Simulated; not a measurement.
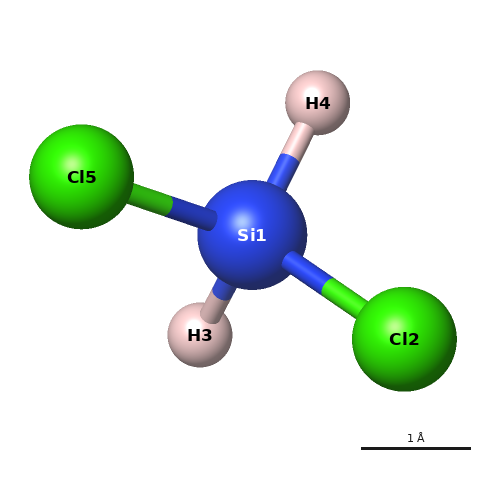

The view is orthographic, and the bar gives the scale. The computed structure is the end point of a PBE0-D4/def2-TZVP optimisation.

Reconstruct the coordinates (Å) as seen: x to the right, y up, z towards the viewer, origin at the mean of the atomic positions.

```xyz
5
Cl2H2Si
Si   0.01   0.03  -0.14
Cl   1.42  -0.94   0.98
H   -0.47  -0.90  -1.18
H    0.62   1.25  -0.70
Cl  -1.57   0.56   1.04
```

The PBE0-D4/def2-TZVP relaxation behind this (5 atoms in its input) took 6 s of wall time on 8 threads of Arm Neoverse V2. The host was shared, so the time is rough. The program was a development build.
